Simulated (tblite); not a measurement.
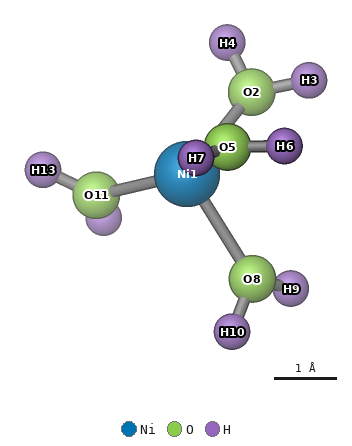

The input geometry (ball-and-stick view, seen at a tilt; atoms are numbered from 1 in the order of the input). Sticks mark near contacts.

# Energy and gradient calculation, with input and output: NiH8O4 (charge +2)

The run: energy and gradient calculation of NiH8O4, charge +2, multiplicity 3. Method and program: IPEA1-xTB, R-SCC (tblite 0.8.0).

The geometry comes from this level: GFN2-xTB.

## The input (xtb_job.py)
```python
# IPEA1-xTB energy and gradient
import json
import numpy as np
from tblite.interface import Calculator
from tblite.interface import symbols_to_numbers

symbols = list(map(str, np.loadtxt("start.xyz", skiprows=2, usecols=0, dtype=str, ndmin=1)))
numbers = np.array(symbols_to_numbers(symbols))
positions = np.loadtxt("start.xyz", skiprows=2, usecols=(1, 2, 3), ndmin=2) / 0.529177210903

xtb = Calculator("IPEA1-xTB", numbers, positions, charge=2, uhf=2)
xtb.set("max-iter", 100)
xtb.set("mixer-damping", 0.8)
wfn = xtb.singlepoint()

print(f"E(total): {wfn.get('energy') * 27.211386:.8f} eV")
eps = np.atleast_2d(wfn.get("orbital-energies")) * 27.211386
occ = np.atleast_2d(wfn.get("orbital-occupations"))
filled = occ.sum(axis=0) if eps.shape[0] == 1 else occ[0]
homo = np.nonzero(filled > 0.5)[0].max()
print(f"HOMO {eps[0, homo]:.4f} eV")
if homo + 1 < eps.shape[1]:
    print(f"LUMO {eps[0, homo + 1]:.4f} eV, gap {eps[0, homo + 1] - eps[0, homo]:.4f} eV")
mu = wfn.get("dipole") * 2.541746
print(f"dipole: {np.linalg.norm(mu):.4f} D, components " + " ".join(f"{c:.4f}" for c in mu))
q = wfn.get("charges")
g = wfn.get("gradient")
print("atom     charge      dE/dx        dE/dy        dE/dz   (Eh/bohr)")
for i, s in enumerate(symbols):
    print(f"{s:<2}{i + 1:<3} {q[i]:9.4f} {g[i, 0]:12.7f} {g[i, 1]:12.7f} {g[i, 2]:12.7f}")
print(f"gradient norm {np.linalg.norm(g):.6f} Eh/bohr")
out = {k: np.asarray(wfn.get(k)).tolist() for k in ("energy", "gradient", "charges", "dipole", "orbital-energies", "orbital-occupations")}
out.update(symbols=symbols, positions=(positions * 0.529177210903).tolist())
json.dump(out, open("results.json", "w"))
```

## File start.xyz
```
13
start geometry
Ni     0.178380    -0.295020    -0.218450
O      0.195590    -0.105340     1.801470
H      0.529600     0.676620     2.264750
H      0.348530    -0.861170     2.387630
O      2.004180     0.444780    -0.671260
H      2.330070     1.317400    -0.402780
H      2.484750     0.202540    -1.475720
O     -0.876310     1.333750    -0.823990
H     -1.480620     1.828380    -0.250110
H     -1.190120     1.444930    -1.733150
O     -1.256250    -1.712830    -0.359190
H     -2.171780    -1.612790    -0.058780
H     -1.096020    -2.661250    -0.460420
```

Run on 1 thread of Intel Xeon @ 2.70GHz, 189 GiB of memory available, shared host.

Command:
```bash
python xtb_job.py
```

## What the program printed
```
------------------------------------------------------------
  cycle        total energy    energy error   density error
------------------------------------------------------------
      1     -21.77553328569  -2.1947758E+01   7.1200165E-01
      2     -49.06733381108  -2.7291801E+01   1.9861463E+00
      3     -25.95451726194   2.3112817E+01   4.5171010E-01
      4     -26.03860184153  -8.4084580E-02   2.6005133E-01
      5     -25.96925040323   6.9351438E-02   1.6153481E-01
      6     -26.09351223107  -1.2426183E-01   8.5045500E-02
      7     -26.11307032579  -1.9558095E-02   4.0548046E-02
      8     -26.10640345614   6.6668696E-03   6.1116566E-02
      9     -26.11541034220  -9.0068861E-03   1.5339369E-02
     10     -26.11562503154  -2.1468935E-04   1.5130782E-02
     11     -26.11662020898  -9.9517743E-04   7.7065710E-04
     12     -26.11662024762  -3.8640177E-08   3.7806872E-04
     13     -26.11662030524  -5.7620500E-08   3.6402841E-04
     14     -26.11662045831  -1.5307622E-07   7.1975776E-05
     15     -26.11662048327  -2.4957885E-08   3.4657494E-05
     16     -26.11662049079  -7.5174107E-09   3.1818532E-06
------------------------------------------------------------

 total:                                   0.022 sec
E(total): -710.66944119 eV
HOMO -18.8475 eV
LUMO -16.2518 eV, gap 2.5957 eV
dipole: 1.1048 D, components 0.2972 -0.9145 -0.5441
atom     charge      dE/dx        dE/dy        dE/dz   (Eh/bohr)
Ni1      0.6427   -0.0010175    0.0010692    0.0003288
O 2     -0.2891   -0.0016631    0.0002268    0.0079274
H 3      0.3072   -0.0001210    0.0031300   -0.0037597
H 4      0.3105    0.0001994   -0.0033823   -0.0033973
O 5     -0.2780    0.0080558   -0.0009412   -0.0028961
H 6      0.3124   -0.0029214    0.0038178    0.0031490
H 7      0.3179   -0.0037686   -0.0039573   -0.0005308
O 8     -0.2920   -0.0034028    0.0057397   -0.0036369
H 9      0.3062    0.0012052   -0.0013626    0.0055992
H 10     0.3097    0.0030823   -0.0037452   -0.0019507
O 11    -0.2794   -0.0025539   -0.0070682   -0.0016046
H 12     0.3133   -0.0017600    0.0046580    0.0020866
H 13     0.3185    0.0046654    0.0018154   -0.0013150
gradient norm 0.022068 Eh/bohr
```

## Summary

- outcome: converged
- total energy: −26.116620 hartree
- basis functions: 45
- largest force: 0.443 eV/Å
- peak memory: 0.068 GiB

## Notes

Settings chosen away from the usual ones: mixer_damping. The record of the run, not the program, notes: no spin polarisation.

The tblite run behind this (13 atoms in its input) took 0.26 s of wall time on one thread of Intel Xeon at 2.7 GHz. The machine was shared with other jobs, which can slow a run.
